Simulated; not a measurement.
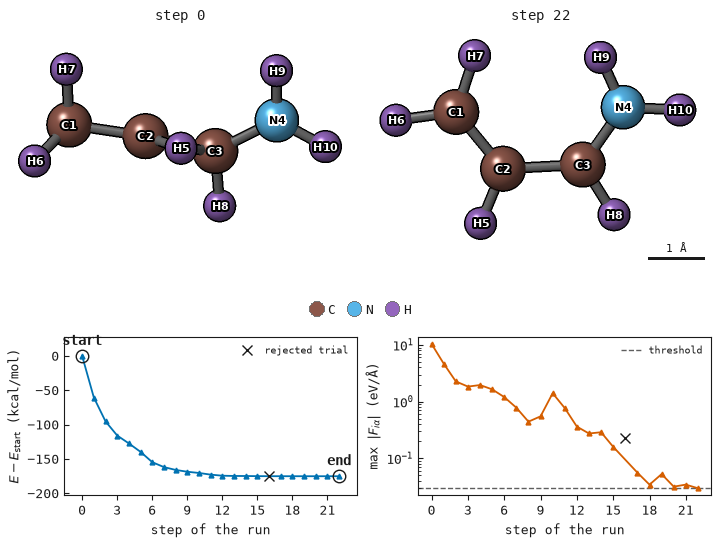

First and last geometry of a relaxation of C3H6N (charge +1), with the history of the run. The picture is a ball-and-stick view, seen at a tilt.



The calculation used RKS PBE-D4/def2-SVP.

Input
```yaml
crystal:
  periodic: [false, false, false]
  atoms:
    - {symbol: C, position_ang: [-1.393879, 0.706350, -0.900213]}
    - {symbol: C, position_ang: [-0.374906, 0.022765, -0.227452]}
    - {symbol: C, position_ang: [0.522185, -0.677342, 0.389020]}
    - {symbol: N, position_ang: [1.669541, -0.487579, 1.036372]}
    - {symbol: H, position_ang: [-0.085803, -0.047402, 0.789944]}
    - {symbol: H, position_ang: [-2.362189, 0.724894, -0.392170]}
    - {symbol: H, position_ang: [-0.985415, 1.744474, -0.796388]}
    - {symbol: H, position_ang: [0.140482, -1.713620, 0.298099]}
    - {symbol: H, position_ang: [2.068811, 0.427696, 1.150280]}
    - {symbol: H, position_ang: [2.163792, -1.273039, 1.419904]}
basis:
  gaussian: {orbitals: def2-SVP}
total_charge: 1
hamiltonian: {xc: pbe, dispersion: d4}
relax: {f_tol: 0.03, max_steps: 250}
```

Command:
```bash
dft run in.yaml --threads 2 --pin off --events-out ev --progress --plain --max-ram 4352MiB
```

What do the curves and the structures tell?

Answer. It converged. Over 21 accepted moves (22 points after the start) the energy falls by 175.0 kcal/mol. The largest force component goes from 10 to 0.03 eV/Å. The line search rejected the trial step at point 16 of the run, counted from 0. H5 moves most after the best rigid fit: 1.98 Å. By element the largest moves are H 1.98 Å, C 0.76 Å, N 0.35 Å. Among the contacts that change: C3–H5 0.963 → 2.152 Å, C2–C3 1.294 → 1.444 Å, C2–H5 1.060 → 1.102 Å, C1–C2 1.399 → 1.360 Å. Bonds break, among them: C3–H5 (0.96 → 2.15 Å). Among the angles between lasting bonds that change: C3–C2–H5 47.0° → 114.8°, C1–C2–C3 176.4° → 125.5°, C2–C1–H7 98.2° → 123.9°. The run took 12 s on 2 threads of AMD EPYC 9R45 96-Core (shared host).

| step | E − E(0), kcal/mol | largest force component, eV/Å | note |
| --- | --- | --- | --- |
| 0 | 0.00 | 10.3884 |  |
| 1 | -60.43 | 4.6748 |  |
| 2 | -95.14 | 2.2726 |  |
| 3 | -115.77 | 1.8414 |  |
| 4 | -127.26 | 1.9599 |  |
| 5 | -139.57 | 1.6468 |  |
| 6 | -154.54 | 1.2033 |  |
| 7 | -161.73 | 0.7814 |  |
| 8 | -165.84 | 0.4430 |  |
| 9 | -168.51 | 0.5508 |  |
| 10 | -170.29 | 1.4063 |  |
| 11 | -172.70 | 0.7689 |  |
| 12 | -174.26 | 0.3624 |  |
| 13 | -174.64 | 0.2741 |  |
| 14 | -174.70 | 0.2884 |  |
| 15 | -174.93 | 0.1595 |  |
| 16 | -174.90 | 0.2290 | rejected |
| 17 | -174.99 | 0.0559 |  |
| 18 | -175.02 | 0.0343 |  |
| 19 | -175.03 | 0.0527 |  |
| 20 | -175.03 | 0.0317 |  |
| 21 | -175.04 | 0.0344 |  |
| 22 | -175.04 | 0.0297 |  |
